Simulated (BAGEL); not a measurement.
**C3H4FS− (SMILES C/C=C(/F)[S-]): RI-MP2/6-31G(d) (density fitting with qzvpp-jkfit, spherical functions)**

What is the energy change on altering one bond length of C3H4FS− at RI-MP2/6-31G* (density fitting with qzvpp-jkfit, spherical functions)? 

Program for the calculation: BAGEL 1.2.2.

1 further run of the same task is left out (set aside as unsound or not needed).

## (1) The system as given

C3H4FS−: 9 atoms, total charge -1, spin state singlet. As SMILES, `C/C=C(/F)[S-]`. Geometry: relaxed at GFN2-xTB.

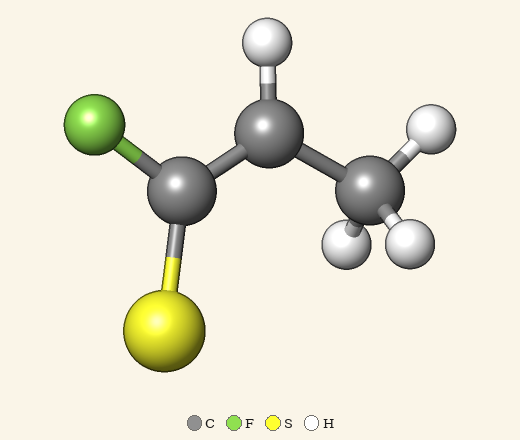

The structure, seen from a chosen angle (carbon grey, fluorine green, sulfur yellow, hydrogen white).

## (2) A single-point energy at RI-MP2/6-31G(d) (density fitting with qzvpp-jkfit, spherical functions)

mp2.json

```json
{ "bagel": [

{
  "title": "molecule",
  "basis": "6-31gs.json",
  "df_basis": "qzvpp-jkfit",
  "angstrom": "true",
  "geometry": [
    { "atom": "C", "xyz": [      -0.782350,      -0.836070,      -0.254870 ] },
    { "atom": "C", "xyz": [       0.246830,      -0.087470,       0.534620 ] },
    { "atom": "C", "xyz": [       0.823650,       1.032500,       0.070800 ] },
    { "atom": "F", "xyz": [       1.764370,       1.606980,       0.936420 ] },
    { "atom": "S", "xyz": [       0.565170,       1.822560,      -1.394050 ] },
    { "atom": "H", "xyz": [      -1.122580,      -1.718710,       0.287810 ] },
    { "atom": "H", "xyz": [      -0.377620,      -1.151570,      -1.219740 ] },
    { "atom": "H", "xyz": [      -1.645750,      -0.201140,      -0.469180 ] },
    { "atom": "H", "xyz": [       0.528290,      -0.467070,       1.508200 ] }
  ]
},

{ "title": "hf", "charge": -1 },

{ "title": "mp2", "charge": -1, "ncore": 9 }

]}
```

The basis set 6-31G* is read from a file made from the Basis Set Exchange's data (not shown).

Command:

```sh
$ BAGEL_NUM_THREADS=1 BAGEL mp2.json > mp2.out
```

The program printed:

```text
* using 1 threads per process

  ===============================================================
  ===============================================================

  *** Geometry ***

  { "atom" : "C", "xyz" : [     -1.478427,     -1.579943,     -0.481634 ] },
  { "atom" : "C", "xyz" : [      0.466441,     -0.165294,      1.010285 ] },
  { "atom" : "C", "xyz" : [      1.556473,      1.951142,      0.133793 ] },
  { "atom" : "F", "xyz" : [      3.334176,      3.036752,      1.769577 ] },
  { "atom" : "S", "xyz" : [      1.068017,      3.444139,     -2.634373 ] },
  { "atom" : "H", "xyz" : [     -2.121369,     -3.247891,      0.543882 ] },
  { "atom" : "H", "xyz" : [     -0.713598,     -2.176152,     -2.304975 ] },
  { "atom" : "H", "xyz" : [     -3.110017,     -0.380100,     -0.886622 ] },
  { "atom" : "H", "xyz" : [      0.998323,     -0.882634,      2.850085 ] },

  Number of auxiliary basis functions:      502

  Since a DF basis is specified, we compute 2- and 3-index integrals:
    o Being stored without compression. Storage requirement is 0.027 GB

  Number of basis functions:       82
  Number of electrons      :       47

    * METHOD: MOLECULE                             0.27

  *** RHF ***

  === Nuclear Repulsion ===
   207.3591636403

      * DIIS with orbital gradients will be used.

  === RHF iteration (6-31gs.json) ===
      0       -612.70467944          0.01603469           0.07
      1       -612.83749702          0.00821865           0.06
      2       -612.86919243          0.00179260           0.07
      3       -612.87141625          0.00055050           0.07
      4       -612.87161627          0.00012350           0.07
      5       -612.87163955          0.00004343           0.07
      6       -612.87164247          0.00001837           0.07
      7       -612.87164295          0.00000420           0.07
      8       -612.87164297          0.00000170           0.07
      9       -612.87164298          0.00000084           0.07
     10       -612.87164298          0.00000029           0.07
     11       -612.87164298          0.00000012           0.06
     12       -612.87164298          0.00000004           0.07
     13       -612.87164298          0.00000002           0.07
     14       -612.87164298          0.00000001           0.07
    * SCF iteration converged.

    * Permanent dipole moment:
           (    0.397275,     1.242612,    -0.929280) a.u.

    * METHOD: HF                                   1.20

  *** RHF ***

  === Nuclear Repulsion ===
   207.3591636403

      * DIIS with orbital gradients will be used.

  === RHF iteration (6-31gs.json) ===
      0       -612.87164298          0.00000000           0.07
    * SCF iteration converged.

    * Permanent dipole moment:
           (    0.397275,     1.242613,    -0.929280) a.u.

  === DF-MP2 calculation ===

    * freezing 9 orbitals
    * 3-index integral transformation done
    * assembly done

      MP2 correlation energy:   -0.6745665576      0.04

      MP2 total energy:       -613.5462095340

    * METHOD: MP2                                  0.20

  ===============================================================
```

Run time: 1.8 s. Hardware: 1 thread of Arm Neoverse V1, shared host; peak memory 0.12 GiB.

## (3) The distorted shape

mp2.json

```json
{ "bagel": [

{
  "title": "molecule",
  "basis": "6-31gs.json",
  "df_basis": "qzvpp-jkfit",
  "angstrom": true,
  "geometry": [
    { "atom": "C", "xyz": [   -0.824559,   -0.779144,   -0.400872 ] },
    { "atom": "C", "xyz": [    0.204621,   -0.030544,    0.388618 ] },
    { "atom": "C", "xyz": [    0.781441,    1.089426,   -0.075202 ] },
    { "atom": "F", "xyz": [    1.722161,    1.663906,    0.790418 ] },
    { "atom": "S", "xyz": [    0.522961,    1.879486,   -1.540052 ] },
    { "atom": "H", "xyz": [   -1.164789,   -1.661784,    0.141808 ] },
    { "atom": "H", "xyz": [   -0.419829,   -1.094644,   -1.365742 ] },
    { "atom": "H", "xyz": [   -1.687959,   -0.144214,   -0.615182 ] },
    { "atom": "H", "xyz": [    0.528290,   -0.467070,    1.508200 ] }
  ]
},
{
  "title": "hf",
  "charge": -1
},
{
  "title": "mp2",
  "charge": -1,
  "ncore": 9
}

]}
```

The basis set 6-31G* is read from a file made from the Basis Set Exchange's data (not shown).

Command:

```sh
$ BAGEL_NUM_THREADS=1 BAGEL mp2.json > mp2.out
```

The program printed:

```text
* using 1 threads per process

  ===============================================================
  ===============================================================

  *** Geometry ***

  { "atom" : "C", "xyz" : [     -1.558191,     -1.472369,     -0.757538 ] },
  { "atom" : "C", "xyz" : [      0.386678,     -0.057720,      0.734382 ] },
  { "atom" : "C", "xyz" : [      1.476709,      2.058717,     -0.142111 ] },
  { "atom" : "F", "xyz" : [      3.254413,      3.144327,      1.493674 ] },
  { "atom" : "S", "xyz" : [      0.988253,      3.551714,     -2.910276 ] },
  { "atom" : "H", "xyz" : [     -2.201132,     -3.140317,      0.267978 ] },
  { "atom" : "H", "xyz" : [     -0.793362,     -2.068577,     -2.580878 ] },
  { "atom" : "H", "xyz" : [     -3.189780,     -0.272525,     -1.162525 ] },
  { "atom" : "H", "xyz" : [      0.998323,     -0.882634,      2.850085 ] },

  Number of auxiliary basis functions:      502

  Since a DF basis is specified, we compute 2- and 3-index integrals:
    o Being stored without compression. Storage requirement is 0.027 GB

  Number of basis functions:       82
  Number of electrons      :       47

    * METHOD: MOLECULE                             0.27

  *** RHF ***

  === Nuclear Repulsion ===
   206.6431383225

      * DIIS with orbital gradients will be used.

  === RHF iteration (6-31gs.json) ===
      0       -612.68986837          0.01594609           0.07
      1       -612.82358622          0.00806483           0.07
      2       -612.85483767          0.00180632           0.08
      3       -612.85713147          0.00055120           0.07
      4       -612.85733410          0.00012690           0.06
      5       -612.85735795          0.00004491           0.07
      6       -612.85736090          0.00001932           0.07
      7       -612.85736139          0.00000403           0.07
      8       -612.85736141          0.00000172           0.07
      9       -612.85736141          0.00000078           0.07
     10       -612.85736141          0.00000031           0.06
     11       -612.85736141          0.00000011           0.07
     12       -612.85736141          0.00000004           0.07
     13       -612.85736141          0.00000002           0.07
     14       -612.85736141          0.00000001           0.07
    * SCF iteration converged.

    * Permanent dipole moment:
           (    0.421194,     1.207967,    -0.843444) a.u.

    * METHOD: HF                                   1.20

  *** RHF ***

  === Nuclear Repulsion ===
   206.6431383225

      * DIIS with orbital gradients will be used.

  === RHF iteration (6-31gs.json) ===
      0       -612.85736141          0.00000000           0.06
    * SCF iteration converged.

    * Permanent dipole moment:
           (    0.421194,     1.207967,    -0.843444) a.u.

  === DF-MP2 calculation ===

    * freezing 9 orbitals
    * 3-index integral transformation done
    * assembly done

      MP2 correlation energy:   -0.6771604164      0.04

      MP2 total energy:       -613.5345218306

    * METHOD: MP2                                  0.20

  ===============================================================
```

It took 1.8 s on 1 thread of Arm Neoverse V1, shared host; peak memory 0.12 GiB.

## (4) Outcome

At RI-MP2/6-31G* (density fitting with qzvpp-jkfit, spherical functions), 9 core orbitals frozen:

| quantity | value |
| --- | --- |
| first shape: total energy | -613.54621 Eh |
| first shape: correlation energy (9 core orbitals frozen) | -674.6 mEh |
| distorted shape: total energy | -613.53452 Eh |
| distorted shape: correlation energy (9 core orbitals frozen) | -677.2 mEh |
| energy change with the C2–H9 bond stretched from 1.082 to 1.245 Å | 0.318 eV |

In words: With the C2–H9 bond stretched from 1.082 to 1.245 Å the energy rises by 0.32 eV (30.7 kJ/mol). The first shape isn't relaxed at this level, so the change isn't measured from a minimum.
